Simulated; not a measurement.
## CaMgBeN2 (built on the sites of a database entry of MgBe2N2): phonon inputs changed

Aim: a phonon run on CaMgBeN2 (built on the sites of a database entry of MgBe2N2) at the usual settings, then tests of other inputs against it.

Method: DFT PBE, scalar-relativistic, plane waves, norm-conserving pseudopotentials.

The structure was built from a prototype and need not be the compound's stable phase.

## Step 1: The structure

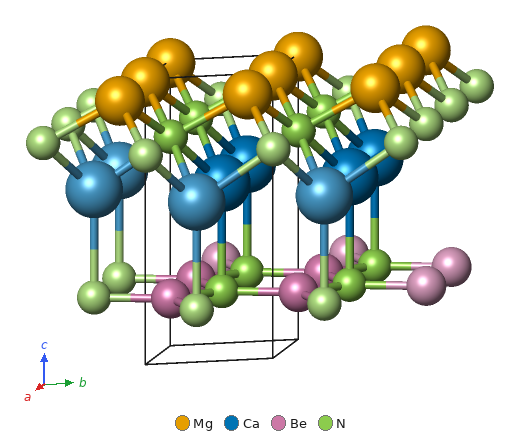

The starting structure, seen slightly off an axis (magnesium orange, calcium blue, beryllium pink, nitrogen green). 2×2×1 cells are drawn. Some periodic images of atoms are drawn too.

Coordinates:

```cif
data_structure
_symmetry_space_group_name_H-M 'P3m1'
_symmetry_Int_Tables_number 156
_cell_length_a 3.1836
_cell_length_b 3.1836
_cell_length_c 6.7894
_cell_angle_alpha 90.000
_cell_angle_beta 90.000
_cell_angle_gamma 120.000
_cell_volume 59.60
loop_
_atom_site_label
_atom_site_type_symbol
_atom_site_symmetry_multiplicity
_atom_site_Wyckoff_symbol
_atom_site_fract_x
_atom_site_fract_y
_atom_site_fract_z
_atom_site_occupancy
Mg1 Mg 1 a 0.00000 0.00000 0.98976 1
Ca1 Ca 1 b 0.33333 0.66667 0.64281 1
Be1 Be 1 c 0.66667 0.33333 0.26794 1
N1 N 1 b 0.33333 0.66667 0.26480 1
N2 N 1 c 0.66667 0.33333 0.83469 1
```

## Step 2: Modes at Γ

The cell comes from relaxations at this level that are not shown. The zone centre comes first: it holds the modes that light can see, as far as symmetry allows. The response to a homogeneous field gives the Born charges and the dielectric tensor, and its change with displacement the Raman tensors.

The input, input.yaml:

```yaml
crystal:
  lattice:
    - [3.1836420547, -2.6341e-06, 0.0]
    - [-1.5918187461, 2.757116213, 0.0]
    - [0.0, 0.0, 6.7894177496]
  atoms:
    - { symbol: Mg, position: [0.0, 0.0, -0.0102394692] }
    - { symbol: Ca, position: [0.3333333333, 0.6666666667, 0.6428090272] }
    - { symbol: Be, position: [0.6666666667, 0.3333333333, 0.2679362469] }
    - { symbol: "N", position: [0.3333333333, 0.6666666667, 0.2648037493] }
    - { symbol: "N", position: [0.6666666667, 0.3333333333, 0.8346904458] }
kpoints:
  mp_grid: { grid: [9, 9, 4] }
hamiltonian:
  xc: pbe
  pseudopotentials: { kind: nc }
scf:
  occupations: { method: fixed }
output:
  eigenvalues: true
phonons:
  method: dfpt
  dielectric: true
  rigid_motions: translations
  raman: true
```

Run with:

```bash
> dft run input.yaml --threads 8 --pin off --max-ram 14336MiB --backend cpu --events-out ev --progress --plain --runs-dir out
```

Numbers of over 12 decimals in the logs are rounded to 6 here.

What it wrote:

```text
Engine: dft, aarch64-unknown-linux-gnu
Pseudopotentials: kind: nc
Pseudopotential: Mg, nc, valence charge 10, recommended cutoff 1142.878222 eV (normal), Mg.nc.paw
Pseudopotential: Ca, nc, valence charge 10, recommended cutoff 925.187132 eV (normal), Ca.nc.paw (PseudoDojo's, or run here from an input of PseudoDojo's: the run reads no file of this project's for it)
Pseudopotential: Be, nc, valence charge 4, recommended cutoff 1800 eV (normal), Be.nc.paw
Pseudopotential: N, nc, valence charge 5, recommended cutoff 1240 eV (normal), N.nc.paw
Functional definition: PBE
  parameter kappa = 0.804
  parameter beta = 0.066725
  exchange = pbe_x(kappa = kappa, mu = beta*pi^2/3)
  correlation = pbe_c(beta = beta)
Crystal: 5 atoms, lattice volume = 59.595 Å³
Basis set: ecut = 1800 eV, 10247 PW (Γ), exchange–correlation on 90×90×192 points (8 copies of the dense FFT grid, shifted against one another)
Bands: 22, of which v1, the nominal top of the filled ones, is band 17 counted from 1 (16 counted from 0)
Symmetry: 6 space group operations
k-points: 95 of 324 (irreducible under 2 space group operations, time reversal used)
Non-local potential: Mg, projectors of the file, l = 0: 2, l = 1: 2
Non-local potential: Ca, projectors of the file, l = 0: 2, l = 1: 2, l = 2: 2
Non-local potential: Be, projectors of the file, l = 0: 2, l = 1: 2
Non-local potential: N, projectors of the file, l = 0: 2, l = 1: 2
Initial density: superposition of atomic densities (chi_scale 0.1, normalization cell, long waves kept (reshape's long-wave potential 0.37 eV rms))
Initial wavefunctions: pseudopotential atomic-orbital guess
Functional: x = pbe(κ = 0.804, μ = 0.219515), c = pbe(β = 0.066725)
SCF iter   1: F=—  HF=-3656.139985 eV  |F-HF|=—  |Δ(HF+E_count)|=         —  Δρ=8.16e-2  dr2=1.08e1  ethr=3.10e-3  ⟨swp⟩=7.0  Hψ=10579  notcnv=0  defer=278
preconditioner: auto → Resta (q_TF=auto, 2.485 Å⁻¹)  ε∞=6.1  [insulator: Δε(μ)=0.000 eV  Ē_g=8.519 eV  n_scr=22 (ndim 8)  ℏωp=19.2 eV  f_vac=0.000  ε∞_Penn≈6.1]
SCF iter   2: F=—  HF=-3654.020913 eV  |F-HF|=—  |Δ(HF+E_count)|=    2.12e0  Δρ=4.20e-2  dr2=2.43e0  ethr=3.10e-3  ⟨swp⟩=3.8  Hψ=4741  notcnv=0  defer=276
SCF iter   3: F=—  HF=-3653.422449 eV  |F-HF|=—  |Δ(HF+E_count)|=   5.98e-1  Δρ=2.55e-2  dr2=7.65e-1  ethr=3.10e-3  ⟨swp⟩=3.4  Hψ=4456  notcnv=0  defer=278
SCF iter   4: F=—  HF=-3653.265417 eV  |F-HF|=—  |Δ(HF+E_count)|=   1.57e-1  Δρ=8.08e-3  dr2=8.56e-2  ethr=2.25e-3  ⟨swp⟩=3.2  Hψ=2786  notcnv=0  defer=279
SCF iter   5: F=—  HF=-3653.251316 eV  |F-HF|=—  |Δ(HF+E_count)|=   1.41e-2  Δρ=2.93e-3  dr2=6.11e-3  ethr=2.52e-4  ⟨swp⟩=3.5  Hψ=4251  notcnv=0  defer=285
SCF iter   6: F=—  HF=-3653.251529 eV  |F-HF|=—  |Δ(HF+E_count)|=   2.13e-4  Δρ=1.79e-3  dr2=2.02e-3  ethr=1.80e-5  ⟨swp⟩=3.0  Hψ=3116  notcnv=0  defer=285
SCF iter   7: F=—  HF=-3653.251192 eV  |F-HF|=—  |Δ(HF+E_count)|=   3.36e-4  Δρ=4.10e-4  dr2=1.01e-4  ethr=5.93e-6  ⟨swp⟩=2.2  Hψ=2872  notcnv=0  defer=285
SCF iter   8: F=—  HF=-3653.251244 eV  |F-HF|=—  |Δ(HF+E_count)|=   5.22e-5  Δρ=1.04e-4  dr2=6.50e-6  ethr=2.96e-7  ⟨swp⟩=2.0  Hψ=2911  notcnv=0  defer=285
SCF iter   9: F=—  HF=-3653.251268 eV  |F-HF|=—  |Δ(HF+E_count)|=   2.35e-5  Δρ=2.75e-5  dr2=7.00e-7  ethr=1.91e-8  ⟨swp⟩=2.3  Hψ=2963  notcnv=0  defer=268
SCF iter  10: F=—  HF=-3653.251237 eV  |F-HF|=—  |Δ(HF+E_count)|=   3.08e-5  Δρ=6.77e-6  dr2=2.73e-8  ethr=2.06e-9  ⟨swp⟩=2.0  Hψ=2985  notcnv=0  defer=253
SCF iter  11: F=—  HF=-3653.251237 eV  |F-HF|=—  |Δ(HF+E_count)|=   9.28e-9  Δρ=2.02e-6  dr2=1.51e-9  ethr=8.02e-11  ⟨swp⟩=2.1  Hψ=3112  notcnv=0  defer=253
SCF iter  12: F=—  HF=-3653.251237 eV  |F-HF|=—  |Δ(HF+E_count)|=  9.89e-10  Δρ=5.20e-7  dr2=1.66e-10  ethr=4.46e-12  ⟨swp⟩=2.0  Hψ=3080  notcnv=0  defer=253
SCF iter  13: F=-3653.251237 eV  HF=-3653.251237 eV  |F-HF|=9.09e-13  |Δ(HF+E_count)|=  1.35e-10  Δρ=1.59e-7  dr2=1.84e-11  ethr=1.00e-12  ⟨swp⟩=18.1  Hψ=18522  notcnv=0
SCF 1 converged in 13 iterations: F = -3653.251237 eV  dr2 = 1.84e-11
NSCF: frozen V_eff on 4 k-points
DFPT response loops at Γ: preconditioner auto → Resta (q_TF=auto, 2.485 Å⁻¹)  ε∞=7.1 (no band partly filled); β = 1.00, the filter's whole step (`scf.mixing.beta` (0.50) is not read by the response loops at its default; to damp them type it under 1.00, their step now; it binds the ground state too); Broyden in place of MSR1
── the response to a field inside a basis, on 12×12×6 k-points: an SCF that follows is theirs, and a resumed run solves both again ──
Bands: 18, of which v1, the nominal top of the filled ones, is band 17 counted from 1 (16 counted from 0)
k-points: 234
Initial density: handed on by an earlier stage of this run
Initial wavefunctions: pseudopotential atomic-orbital guess (no wavefunctions were taken with the density)
Eigensolver: Dense (234 Hₖ)
SCF iter   1: F=—  HF=-3653.237097 eV  |F-HF|=—  |Δ(HF+E_count)|=         —  Δρ=1.54e-4  dr2=1.43e-6  ethr=1.00e-1
preconditioner: auto → Resta (q_TF=auto, 2.485 Å⁻¹)  ε∞=5.0  [insulator: Δε(μ)=1.290 eV  Ē_g=11.240 eV  n_scr=22 (ndim 8)  ℏωp=22.6 eV  f_vac=0.003  ε∞_Penn≈5.0]
SCF iter   2: F=—  HF=-3653.237100 eV  |F-HF|=—  |Δ(HF+E_count)|=   3.50e-6  Δρ=8.09e-5  dr2=3.89e-7  ethr=4.22e-9
SCF iter   3: F=—  HF=-3653.237102 eV  |F-HF|=—  |Δ(HF+E_count)|=   1.45e-6  Δρ=1.49e-5  dr2=1.21e-7  ethr=1.14e-9
SCF iter   4: F=—  HF=-3653.237102 eV  |F-HF|=—  |Δ(HF+E_count)|=  1.31e-10  Δρ=3.03e-6  dr2=2.34e-9  ethr=3.55e-10
SCF iter   5: F=—  HF=-3653.237102 eV  |F-HF|=—  |Δ(HF+E_count)|=   2.30e-9  Δρ=1.41e-6  dr2=1.36e-9  ethr=6.89e-12
SCF iter   6: F=-3653.237102 eV  HF=-3653.237102 eV  |F-HF|=2.05e-11  |Δ(HF+E_count)|=  5.37e-11  Δρ=2.98e-7  dr2=5.47e-11  ethr=3.99e-12
SCF 1 converged in 6 iterations: F = -3653.237102 eV  dr2 = 5.47e-11
DFPT response loops at Γ: preconditioner auto → Resta (q_TF=auto, 2.485 Å⁻¹)  ε∞=6.8 (no band partly filled); β = 1.00, the filter's whole step (`scf.mixing.beta` (0.50) is not read by the response loops at its default; to damp them type it under 1.00, their step now; it binds the ground state too); Broyden in place of MSR1
DFPT response loops at Γ: mixed as the last ones told, above
WARN: field response: ε∞ stands inside a basis, on 12×12×6 points; the force constants stand on the 9×9×4 k-mesh, whose period is 12.30 times the interband length at k = (0.0000, 0.0000, 0.0000), direct gap 1.224 eV, under 14: take them and everything formed from them as unconverged, and compare with a denser kpoints.mp_grid
SCF converged after 13 iterations
Free energy (F): -3653.251237 eV
Harris-Foulkes:  -3653.251237 eV  (|F-HF|=9.09e-13)
Internal energy: -3653.251237 eV  (E = F + TS)
E sigma→0 (E₀):  -3653.251237 eV
Fermi energy:    8.208912 eV
--- Per-component energies (eV) ---
  E_band       = -583.156196
  E_kinetic    = 1986.440171
  E_local      = -3074.119388  (includes V_loc(G=0)·N_el)
  E_nonlocal   = -753.982842
  E_hartree    = 1007.270596
  E_xc         = -684.841832
  E_vxc        = -756.035313  (∫ρ·V_xc dr)
  E_ewald      = -2134.017941
  E_smearing   = -0.000000  (= −TS)
  E_closure    = -0.000000  (closes the sum)
  Σ components = -3653.251237   (vs F -3653.251237, Δ=0.00e0)
--- Band table (eV; the first three rows and the last of 95) ---
  k-point 0: bands = [... 13 lower, 7.2073, 7.2073, 8.1863, 8.1863, 9.4098, 13.7378, 13.9492, 13.9492, ... 1 higher]
  k-point 1: bands = [... 13 lower, 7.1987, 7.1987, 8.1977, 8.1977, 10.1222, 12.9176, 13.9485, 13.9485, ... 1 higher]
  k-point 2: bands = [... 13 lower, 7.1903, 7.1903, 8.2089, 8.2089, 11.2070, 11.8152, 13.9473, 13.9473, ... 1 higher]
  k-point 94: bands = [... 13 lower, 5.2024, 6.4824, 7.2020, 7.6196, 10.3933, 11.5964, 13.9267, 14.3569, ... 1 higher]
--- Phonons (Γ-DFPT): 10 representative perturbations + reference, on 95 of 324 k-points (Σ response iterations 34) ---
  k mesh reduced under 2 symmetry operations, with k and −k counted as one. Each operation leaves every solved perturbation unchanged. A smaller set is not considered because the run solves the response to a homogeneous field
  ASR residual: 2.858e-3 → 0.000e0 eV/Å²; symmetrization residual: 1.299e-4 eV/Å²
  ASR residual per site (eV/Å²): 2.86e-3 2.92e-5 1.35e-5 1.85e-4 7.75e-5
  Γ frequencies (cm⁻¹): 0.00 0.00 0.00 114.03 114.03 247.62 247.62 269.72 417.23 473.43 473.43 489.06 489.06 504.68 636.49
  ε∞ (high-frequency dielectric tensor):
        6.402290    -0.000000     0.000000
       -0.000000     6.402290     0.000000
        0.000000     0.000000     6.661012
  ε⁰ (static dielectric tensor: ions relaxed, cell fixed):
       24.862488    -0.000000     0.000000
       -0.000000    24.862488    -0.000000
        0.000000    -0.000000    12.773534
  ε⁰ − ε∞ (ionic part):
       18.460198    -0.000000     0.000000
       -0.000000    18.460198    -0.000000
        0.000000    -0.000000     6.112522
  softest optical mode at Γ: 114.03 cm⁻¹; the repairs (sum rule, projections) moved no ω² at Γ by more than (9.53 cm⁻¹)²
  Born effective charges Z* (e; rows j = field, columns β = displacement):
    site 0:
         1.98263   -0.00000    0.00000
        -0.00000    1.98263   -0.00000
         0.00000   -0.00000    1.93154
    site 1:
         2.13603    0.00000    0.00000
        -0.00000    2.13603   -0.00000
         0.00000   -0.00000    2.10673
    site 2:
         1.97454   -0.00000    0.00000
        -0.00000    1.97454   -0.00000
         0.00000   -0.00000    0.91990
    site 3:
        -3.14737    0.00000   -0.00000
         0.00000   -3.14737    0.00000
        -0.00000    0.00000   -2.25213
    site 4:
        -2.94583    0.00000   -0.00000
         0.00000   -2.94583    0.00000
        -0.00000    0.00000   -2.70604
  Z* charge neutrality: 2.277e-3 e pre-enforcement
  solved inside a basis spanned on kpoints, on 12×12×6 k-points transformed towards the longest dipole: ε∞ is read to err by 2.4e-2, Z* by 2.3e-2 e (field_mesh: kpoints solves on kpoints); Z* is corrected for what the basis lacks
  Raman tensors (in the event stream and the table raman_tensors.tsv): an entry may err by 1.3e0 Å², one of the second-order susceptibility by 2.4e0 pm/V (basis, points and sum rule); their sum over the sites missed zero by 1.973e-3 Å² ahead of its enforcement
  optical modes at Γ without the LO–TO term, one row a degenerate level:
      ω (cm⁻¹)  modes    IR ((D/Å)²/amu)  static Raman (Å⁴/amu)  depolarisation
        114.03      2             8.4112                87.3326           0.750
        247.62      2             0.4194                 1.0225           0.750
        269.72      1             5.9379                17.7477           0.054
        417.23      1             0.0177               914.2857           0.025
        473.43      2            79.2017                 3.4444           0.750
        489.06      2             5.8632                76.0155           0.750
        504.68      1            22.6278                 0.0138           0.075
        636.49      1             0.0943              1559.4479           0.005
  optical modes at Γ + LO–TO along q̂ = [1.0000, 0.0000, 0.0000]:
      ω (cm⁻¹)  modes    IR ((D/Å)²/amu)  static Raman (Å⁴/amu)  depolarisation
        114.03      1             4.2056                43.6663           0.750
        153.73      1             0.8333                59.0499           0.750
        247.62      1             0.2097                 0.5113           0.750
        248.81      1             0.0534                 0.0149           0.750
        269.72      1             5.9379                17.7477           0.054
        417.23      1             0.0177               914.2857           0.025
        473.43      1            39.6008                 1.7222           0.750
        487.94      1             0.0121                40.3150           0.750
        489.06      1             2.9316                38.0078           0.750
        504.68      1            22.6278                 0.0138           0.075
        636.49      1             0.0943              1559.4479           0.005
        690.25      1            46.0490               180.8237           0.750
  optical modes at Γ + LO–TO along q̂ = [0.0000, 1.0000, 0.0000]:
      ω (cm⁻¹)  modes    IR ((D/Å)²/amu)  static Raman (Å⁴/amu)  depolarisation
        114.03      1             4.2056                43.6663           0.750
        153.73      1             0.8333                59.0499           0.750
        247.62      1             0.2097                 0.5113           0.750
        248.81      1             0.0534                 0.0149           0.750
        269.72      1             5.9379                17.7477           0.054
        417.23      1             0.0177               914.2857           0.025
        473.43      1            39.6008                 1.7222           0.750
        487.94      1             0.0121                40.3150           0.750
        489.06      1             2.9316                38.0078           0.750
        504.68      1            22.6278                 0.0138           0.075
        636.49      1             0.0943              1559.4479           0.005
        690.25      1            46.0490               180.8237           0.750
  optical modes at Γ + LO–TO along q̂ = [0.0000, 0.0000, 1.0000]:
      ω (cm⁻¹)  modes    IR ((D/Å)²/amu)  static Raman (Å⁴/amu)  depolarisation
        114.03      2             8.4112                87.3326           0.750
        247.62      2             0.4194                 1.0225           0.750
        301.71      1             1.8601                17.5855           0.019
        417.28      1             0.0037               918.2757           0.025
        473.43      2            79.2017                 3.4444           0.750
        489.06      2             5.8632                76.0155           0.750
        621.45      1            21.2134               168.4504           0.106
        639.83      1             5.6006              1517.2848           0.019
```

Wall time 14 min (8 threads of Arm Neoverse V2, shared host); peak memory 5 GiB; 1.7 h of CPU time.

Reading the cycles: dr2 is the Hartree energy of the density residual (eV), the measure of convergence; HF is the Harris–Foulkes estimate of the energy, which meets the free energy F at convergence.

This step gave:

| Property | Result |
| --- | --- |
| gap on the k-mesh | 1.201 eV |
| volume per atom | 11.92 Å³ |
| sum-rule residual before enforcement | 0.002858 eV/Å² |
| miss of the charge sum rule | 0.002277 e |
| estimated error of the dielectric tensor | 0.02436 |
| estimated error of the Born charges | 0.02262 e |
| point group | 3m |
| highest optical mode at the zone centre (no LO-TO term) | 636.5 cm⁻¹ |
| lowest optical zone-centre mode | 114.0 cm⁻¹ |
| mean high-frequency dielectric constant | 6.489 |
| largest Born charge (third of the trace) | -2.866 e |
| mean static dielectric constant | 20.83 |
| top of the zone-centre spectrum with the field | 690.2 cm⁻¹ |

Without the LO-TO term. Patterns of degenerate modes are one choice out of their space. Modes at Γ, with each element's share of the kinetic energy:

| mode | frequency (cm⁻¹) | symmetry | Mg % | Ca % | Be % | N % |
| --- | --- | --- | --- | --- | --- | --- |
| 1 | 0.0 | acoustic | 24 | 40 | 9 | 28 |
| 2 | 0.0 | acoustic | 24 | 40 | 9 | 28 |
| 3 | 0.0 | acoustic | 24 | 40 | 9 | 28 |
| 4 | 114.0 | E | 4 | 15 | 18 | 63 |
| 5 | 114.0 | E | 4 | 15 | 18 | 63 |
| 6 | 247.6 | E | 57 | 40 | 0 | 3 |
| 7 | 247.6 | E | 57 | 40 | 0 | 3 |
| 8 | 269.7 | A1 | 10 | 13 | 19 | 58 |
| 9 | 417.2 | A1 | 57 | 42 | 0 | 1 |
| 10 | 473.4 | E | 1 | 1 | 56 | 42 |
| 11 | 473.4 | E | 1 | 1 | 56 | 42 |
| 12 | 489.1 | E | 14 | 5 | 17 | 65 |
| 13 | 489.1 | E | 14 | 5 | 17 | 65 |
| 14 | 504.7 | A1 | 5 | 3 | 24 | 68 |
| 15 | 636.5 | A1 | 4 | 2 | 49 | 45 |

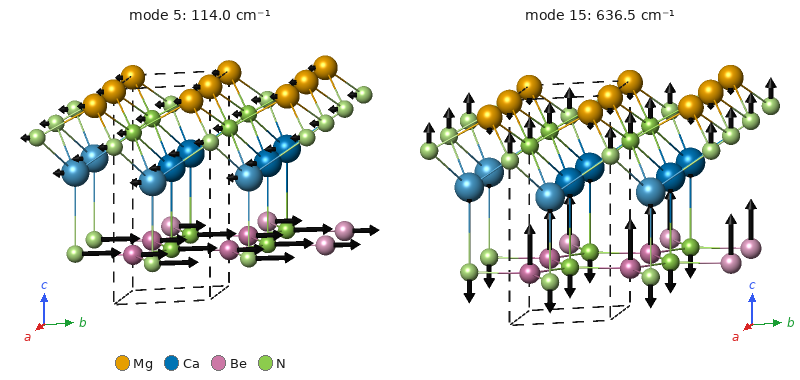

Displacement patterns of modes 5 and 15 at Γ; arrows are exaggerated. 2×2×1 cells are drawn. Some periodic images of atoms are drawn too.

Before it was imposed, the acoustic sum rule was missed by 0.0029 eV/Å² and the charge sum rule by 0.0023 e. Small misses are needed for a sound result but don't prove that mesh and cutoff are converged. The lowest optical mode is real, 114 cm⁻¹.

The log warns of the k mesh: “the force constants stand on the 9×9×4 k-mesh, whose period is 12.30 times the interband length at k = (0.0000, 0.0000, 0.0000), direct gap 1.224 eV, under 14: take them and everything formed from them as unconverged”.

(Part 1 of 2 ends here.)

[Logs are printed without paths, hosts, clocks, repeated set-up lines and the standing remarks that a program may print on its own settings, such as how far it seeks lower states.]

[Hosts, paths, dates, database ids (printed as entryN), source tags and the programs' standing remarks are cut or masked in the printed files.]
